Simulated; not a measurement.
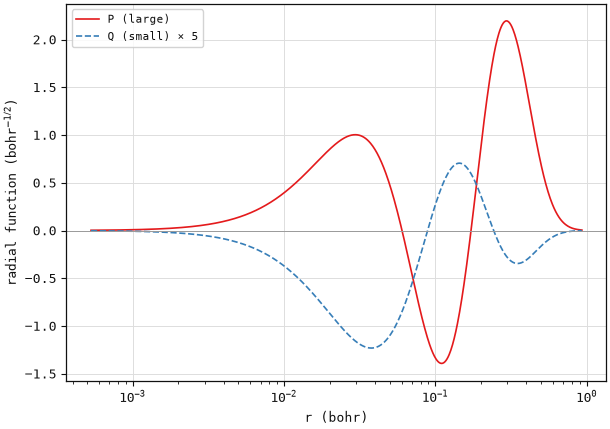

Am⁶⁰⁺ (Z = 95, 35 electrons) in the configuration [Ar] 3d10 4s2 4p5 (4p1/2: 2, 4p3/2: 3). The calculation used the in-house radial solver at this level: Dirac Kohn-Sham, LDA (Slater exchange, Perdew-Wang correlation), spin-unpolarised, spherical densities, finite nucleus.

The plot shows the large and small radial components of one occupied spinor.

**Which spinor (n, l, j) is it?**

It is 4p3/2. The spinor has κ = −2: the large component has l = 1 and 2 radial nodes (r = 0.0603 and 0.172 bohr), the small one has l = 2. The small component carries 0.47 % of the norm; ⟨r⟩ = 0.296 bohr and the eigenvalue is −4002 eV. The nodes of P give n − l − 1 and its extent picks the shell; Q has as many nodes as P for κ < 0 and one more for κ > 0.

The run behind this took 0.09 s of wall time on one thread (processor not recorded).
